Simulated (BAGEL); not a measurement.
# CH6BClP− (SMILES C[BH-](P)Cl) at RI-MP2/6-31G(d) (density fitting with qzvpp-jkfit, spherical functions)

Aim: the energy change on altering one bond length of CH6BClP− at RI-MP2/6-31G* (density fitting with qzvpp-jkfit, spherical functions), from 2 runs. 

Program for the calculation: BAGEL 1.2.2.

3 further runs of the same task are left out: 3 set aside as unsound or not needed.

## Step 1: The molecule

CH6BClP− has 10 atoms, charge -1, and is taken as a singlet. SMILES: `C[BH-](P)Cl`. Geometry: relaxed at GFN2-xTB. This is one conformer, not always the lowest.

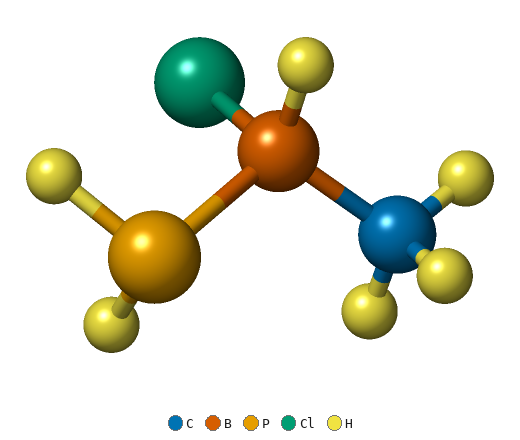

The structure, seen from a chosen angle (carbon blue, boron orange, phosphorus amber, chlorine teal, hydrogen yellow).

## Step 2: The energy at RI-MP2/6-31G(d) (density fitting with qzvpp-jkfit, spherical functions)

calc.json reads:

```json
{ "bagel" : [

{
  "title" : "molecule",
  "basis" : "6-31gs.json",
  "df_basis" : "qzvpp-jkfit",
  "angstrom" : true,
  "geometry" : [
    { "atom" : "C", "xyz" : [   -0.819450,    1.077480,    0.088300 ] },
    { "atom" : "B", "xyz" : [   -0.101960,   -0.323650,    0.492500 ] },
    { "atom" : "P", "xyz" : [    1.736050,   -0.420550,   -0.283180 ] },
    { "atom" : "Cl", "xyz" : [   -1.114920,   -1.752930,   -0.198700 ] },
    { "atom" : "H", "xyz" : [   -1.829650,    1.146590,    0.497230 ] },
    { "atom" : "H", "xyz" : [   -0.898270,    1.205430,   -0.993030 ] },
    { "atom" : "H", "xyz" : [   -0.250550,    1.926000,    0.475120 ] },
    { "atom" : "H", "xyz" : [   -0.009190,   -0.501850,    1.677500 ] },
    { "atom" : "H", "xyz" : [    1.372840,   -0.572510,   -1.608220 ] },
    { "atom" : "H", "xyz" : [    1.915100,   -1.784010,   -0.147520 ] }
  ]
},
{ "title" : "hf", "charge" : -1 },
{ "title" : "mp2", "charge" : -1, "ncore" : 12 }

]}
```

The basis set 6-31G* is read from a file made from the Basis Set Exchange's data (not shown).

Launch:

```
BAGEL_NUM_THREADS=1 BAGEL calc.json > calc.out
```

The program printed:

```text
* using 1 threads per process

  ===============================================================
  ===============================================================

  *** Geometry ***

  { "atom" : "C", "xyz" : [     -1.548536,      2.036142,      0.166863 ] },
  { "atom" : "B", "xyz" : [     -0.192676,     -0.611610,      0.930690 ] },
  { "atom" : "P", "xyz" : [      3.280659,     -0.794724,     -0.535133 ] },
  { "atom" : "Cl", "xyz" : [     -2.106893,     -3.312558,     -0.375489 ] },
  { "atom" : "H", "xyz" : [     -3.457537,      2.166741,      0.939629 ] },
  { "atom" : "H", "xyz" : [     -1.697484,      2.277933,     -1.876555 ] },
  { "atom" : "H", "xyz" : [     -0.473471,      3.639613,      0.897847 ] },
  { "atom" : "H", "xyz" : [     -0.017367,     -0.948359,      3.170016 ] },
  { "atom" : "H", "xyz" : [      2.594292,     -1.081887,     -3.039095 ] },
  { "atom" : "H", "xyz" : [      3.619015,     -3.371290,     -0.278772 ] },

  Number of auxiliary basis functions:      514

  Since a DF basis is specified, we compute 2- and 3-index integrals:
    o Being stored without compression. Storage requirement is 0.024 GB

  Number of basis functions:       76
  Number of electrons      :       49

    * METHOD: MOLECULE                             0.26

  *** RHF ***

  === Nuclear Repulsion ===
   192.8461266141

      * DIIS with orbital gradients will be used.

  === RHF iteration (6-31gs.json) ===
      0       -866.18002705          0.01415949           0.08
      1       -866.29076863          0.00544223           0.08
      2       -866.30734559          0.00151977           0.08
      3       -866.30890137          0.00022107           0.08
      4       -866.30895813          0.00006551           0.08
      5       -866.30896371          0.00001654           0.08
      6       -866.30896400          0.00000511           0.08
      7       -866.30896403          0.00000140           0.08
      8       -866.30896404          0.00000032           0.08
      9       -866.30896404          0.00000011           0.08
     10       -866.30896404          0.00000003           0.08
     11       -866.30896404          0.00000001           0.08
     12       -866.30896404          0.00000000           0.08
    * SCF iteration converged.

    * Permanent dipole moment:
           (    0.082426,    -0.219502,     0.276311) a.u.

    * METHOD: HF                                   1.19

  *** RHF ***

  === Nuclear Repulsion ===
   192.8461266141

      * DIIS with orbital gradients will be used.

  === RHF iteration (6-31gs.json) ===
      0       -866.30896404          0.00000000           0.08
    * SCF iteration converged.

    * Permanent dipole moment:
           (    0.082426,    -0.219502,     0.276311) a.u.

  === DF-MP2 calculation ===

    * freezing 12 orbitals
    * 3-index integral transformation done
    * assembly done

      MP2 correlation energy:   -0.4564501379      0.04

      MP2 total energy:       -866.7654141744

    * METHOD: MP2                                  0.21

  ===============================================================
```

Wall time 1.8 s (1 thread of Arm Neoverse V2, shared host); peak memory 0.12 GiB.

## Step 3: The distorted shape at the same level

input.json reads:

```json
{ "bagel": [

{
  "title": "molecule",
  "basis": "6-31gs.json",
  "df_basis": "qzvpp-jkfit",
  "angstrom": true,
  "geometry": [
    { "atom": "C", "xyz": [   -0.011320,    1.022194,   -0.238832 ] },
    { "atom": "B", "xyz": [    0.706170,   -0.378936,    0.165368 ] },
    { "atom": "P", "xyz": [    2.544180,   -0.475836,   -0.610312 ] },
    { "atom": "Cl", "xyz": [   -0.306790,   -1.808216,   -0.525832 ] },
    { "atom": "H", "xyz": [   -1.829650,    1.146590,    0.497230 ] },
    { "atom": "H", "xyz": [   -0.090140,    1.150144,   -1.320162 ] },
    { "atom": "H", "xyz": [    0.557580,    1.870714,    0.147988 ] },
    { "atom": "H", "xyz": [    0.798940,   -0.557136,    1.350368 ] },
    { "atom": "H", "xyz": [    2.180970,   -0.627796,   -1.935352 ] },
    { "atom": "H", "xyz": [    2.723230,   -1.839296,   -0.474652 ] }
  ]
},
{ "title": "hf", "charge": -1 },
{ "title": "mp2", "charge": -1, "ncore": 12 }

]}
```

The basis set 6-31G* is read from a file made from the Basis Set Exchange's data (not shown).

Launch:

```
BAGEL_NUM_THREADS=1 BAGEL input.json > input.out
```

The program printed:

```text
* using 1 threads per process

  ===============================================================
  ===============================================================

  *** Geometry ***

  { "atom" : "C", "xyz" : [     -0.021392,      1.931667,     -0.451327 ] },
  { "atom" : "B", "xyz" : [      1.334468,     -0.716085,      0.312500 ] },
  { "atom" : "P", "xyz" : [      4.807803,     -0.899200,     -1.153323 ] },
  { "atom" : "Cl", "xyz" : [     -0.579749,     -3.417033,     -0.993678 ] },
  { "atom" : "H", "xyz" : [     -3.457537,      2.166741,      0.939629 ] },
  { "atom" : "H", "xyz" : [     -0.170340,      2.173457,     -2.494745 ] },
  { "atom" : "H", "xyz" : [      1.053673,      3.535137,      0.279657 ] },
  { "atom" : "H", "xyz" : [      1.509778,     -1.052834,      2.551826 ] },
  { "atom" : "H", "xyz" : [      4.121436,     -1.186363,     -3.657285 ] },
  { "atom" : "H", "xyz" : [      5.146159,     -3.475766,     -0.896962 ] },

  Number of auxiliary basis functions:      514

  Since a DF basis is specified, we compute 2- and 3-index integrals:
    o Being stored without compression. Storage requirement is 0.024 GB

  Number of basis functions:       76
  Number of electrons      :       49

    * METHOD: MOLECULE                             0.26

  *** RHF ***

  === Nuclear Repulsion ===
   190.3388316664

      * DIIS with orbital gradients will be used.

  === RHF iteration (6-31gs.json) ===
      0       -866.02444554          0.01470268           0.08
      1       -866.14402426          0.00750062           0.08
      2       -866.17447355          0.00187272           0.08
      3       -866.17732698          0.00033197           0.08
      4       -866.17747128          0.00010157           0.08
      5       -866.17748749          0.00002611           0.08
      6       -866.17748828          0.00000653           0.08
      7       -866.17748833          0.00000204           0.08
      8       -866.17748833          0.00000066           0.08
      9       -866.17748833          0.00000028           0.08
     10       -866.17748833          0.00000010           0.08
     11       -866.17748833          0.00000003           0.08
     12       -866.17748833          0.00000001           0.08
     13       -866.17748833          0.00000000           0.08
    * SCF iteration converged.

    * Permanent dipole moment:
           (   -0.909699,     0.015881,     0.634283) a.u.

    * METHOD: HF                                   1.25

  *** RHF ***

  === Nuclear Repulsion ===
   190.3388316664

      * DIIS with orbital gradients will be used.

  === RHF iteration (6-31gs.json) ===
      0       -866.17748833          0.00000000           0.07
    * SCF iteration converged.

    * Permanent dipole moment:
           (   -0.909699,     0.015881,     0.634283) a.u.

  === DF-MP2 calculation ===

    * freezing 12 orbitals
    * 3-index integral transformation done
    * assembly done

      MP2 correlation energy:   -0.4647937198      0.04

      MP2 total energy:       -866.6422820526

    * METHOD: MP2                                  0.21

  ===============================================================
```

Run time: 1.9 s. Hardware: 1 thread of Arm Neoverse V2, shared host; peak memory 0.12 GiB.

## Step 4: Outcome

Level: RI-MP2/6-31G* (density fitting with qzvpp-jkfit, spherical functions), 12 core orbitals frozen.

| quantity | value |
| --- | --- |
| first shape: total energy | -866.76541 Eh |
| first shape: correlation energy (12 core orbitals frozen) | -456.5 mEh |
| distorted shape: total energy | -866.64228 Eh |
| distorted shape: correlation energy (12 core orbitals frozen) | -464.8 mEh |
| energy change with the C1–H5 bond stretched from 1.092 to 1.966 Å | 3.351 eV |

What this shows: With the C1–H5 bond stretched from 1.092 to 1.966 Å the energy rises by 3.35 eV (323 kJ/mol). The first shape isn't relaxed at this level, so the change isn't measured from a minimum.
